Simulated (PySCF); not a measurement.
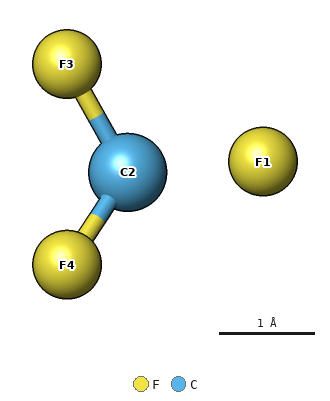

The input geometry (ball-and-stick view, seen at a tilt; atoms are numbered from 1 in the order of the input). Sticks are drawn by distance; a stretched bond gets none, so the picture shows separate pieces. Bond lengths as drawn: C–F 1.31 Å.

## CF3: single-point calculation

CF3, multiplicity 2, computed with RPA (PBE)/def2-SVPD, UKS (PySCF 2.14.0).

A bond length was changed on purpose from its optimised value.

Input (input.py):
```python
from pyscf import gto, dft
from pyscf.gw.urpa import URPA

molecule = gto.Mole()
molecule.atom = '''
F     -2.656305     0.070972     0.657991
C     -0.074644    -0.112439    -0.541784
F      1.245141    -1.974575     0.429535
F      1.149142     2.039959    -0.389095
'''
molecule.unit = 'bohr'
molecule.basis = 'def2-svpd'
molecule.max_memory = 1860
molecule.spin = 1
molecule.verbose = 3
molecule.build()

myscf = dft.UKS(molecule)
myscf.xc = 'pbe'
myscf.conv_tol = 1e-10
myscf.grids.level = 5
myscf.kernel()
if not myscf.converged:
    myscf = myscf.newton().run(myscf.mo_coeff, myscf.mo_occ)

rpa = URPA(myscf, frozen=4)
rpa.kernel()
e_exx = myscf.to_hf().energy_tot(myscf.make_rdm1())
e_final = e_exx + rpa.e_corr
print('E = %.10f Eh' % e_final)
```

Run as:
```bash
OMP_NUM_THREADS=1 python input.py
```

The program's output:
```
WARN: HOMO -0.176244609518008 >= LUMO -0.176244609518008

converged SCF energy = -336.999770839837  <S^2> = 0.75142966  2S+1 = 2.0014292
E(URPA) = -336.838935910825  E_corr = -1.0364763075622  E_hf = -335.802459603262
E = -336.8345088278 Eh
```

Key numbers:

- outcome: converged
- total energy: −336.834509 hartree
- SCF energy: −336.999771 hartree
- correlation energy: −1.036476 hartree
- basis functions: 89
- ⟨S²⟩: 0.751
- hardware: 1 thread of Intel Xeon (Granite Rapids), 16 GiB of memory available, shared host
- wall time: 12 s
- peak memory: 0.45 GiB
